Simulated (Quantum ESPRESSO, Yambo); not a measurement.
A series of runs on HfS2 (1T monolayer).

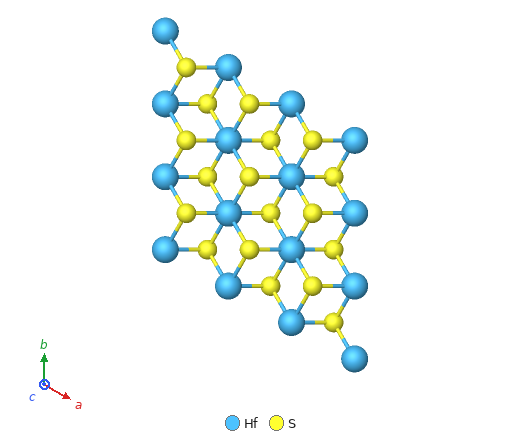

The structure (hafnium blue, sulfur yellow). 3×3×1 cells are drawn. Some periodic images of atoms are drawn too.

The cell holds 3 atoms: 1 Hf and 2 S. Its edges and angles: a = 3.654 Å, b = 3.654 Å, c = 16.000 Å, α = 90.0°, β = 90.0°, γ = 120.0°. It derives from  ([{'formula': 'HfS2', 'spacegroup': 164, 'source': 'prototype of the bulk crystal'}]). Vacuum lies along c.

```xyz
3
Lattice="3.6538 0.0000 0.0000 -1.8269 3.1643 0.0000 0.0000 0.0000 16.0000" Properties=species:S:1:pos:R:3
Hf    0.0000    0.0000    8.0000
S     0.0000    2.1095    9.4429
S     1.8269    1.0548    6.5571
```

The structure was relaxed with PBE. The runs that relaxed it are not among those shown. Spin-orbit coupling is left out unless a run names it.

G0W0 on PBE (6×6×1 mesh, Godby-Needs plasmon pole) with the screening cutoff raised and the other setting held. Program: Yambo 5.3.0.

```tsv
run	1000 × cutoff^(−3/2) (eV^(−3/2))	G0W0 gap (eV)
102 bands, screening to 170.1 eV	0.4508	3.009
102 bands, screening to 108.8 eV	0.8812	2.994
102 bands, screening to 54.4 eV	2.492	2.904
102 bands, screening to 34 eV	5.044	2.831
```

Fit the values against 1000 × cutoff^(−3/2) by a straight line and predict the withheld run, 102 bands, screening to 136.1 eV (1000 × cutoff^(−3/2) = 0.6298). How good is the prediction?

Least squares: the means are x = 2.217 and y = 2.934 eV; Σ(x − x̄)(y − ȳ) = -0.5127 and Σ(x − x̄)² = 12.97, so the slope is -0.03952.

G0W0: 3.022 −0.0395 x eV, with an r.m.s. residual of 0.011 eV. It predicts 2.997 eV; the run gave 3.004 eV, a miss of +0.007 eV, 4 % of the range of the series. The prediction is good.

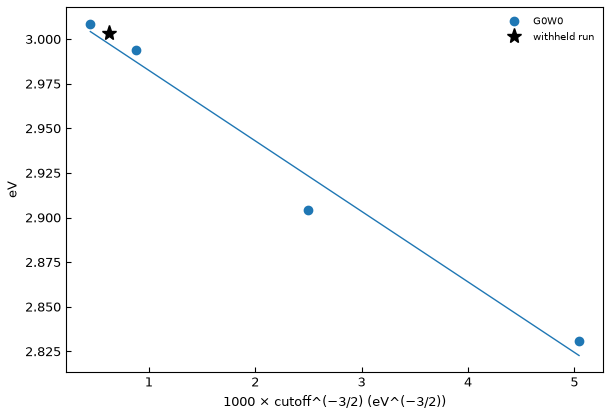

The fit and the withheld run.

An intercept here is a limit in this one setting alone. Bands and cutoff are coupled, so one setting never gives the basis limit.

Limits: not at the basis limit; no spin-orbit coupling.

Measured cost of this study's runs, whether or not they are used above (PBE, HfS2, 3 atoms, cutoff 50 Ry), on shared hosts:

| program | run | k-mesh | bands | hardware | wall time |
| --- | --- | --- | --- | --- | --- |
| Quantum ESPRESSO's pw.x | SCF | 9×9×1 | – | 8 MPI ranks of Arm Neoverse V1 | 6.9 s |
| Quantum ESPRESSO's pw.x | states at fixed density | 6×6×1 | 370 | 8 MPI ranks of Arm Neoverse V1 | 53 s |

Each time is that of one step. Some steps read the files of earlier runs, which need not all be listed here.

[Paths, hosts, dates, memory and timing lines, banners, echoed tables and standing remarks are left out of the program output.]

[Logs are printed without paths, hosts, clocks, repeated set-up lines and the standing remarks that a program may print on its own settings, such as how far it seeks lower states.]

[Runs of the session that timed out or met a known fault of the program may be left out.]

[Hosts, paths, dates, database ids (printed as entryN), source tags and the programs' standing remarks are cut or masked in the printed files.]

[This study's Quantum ESPRESSO runs used version 7.5.]
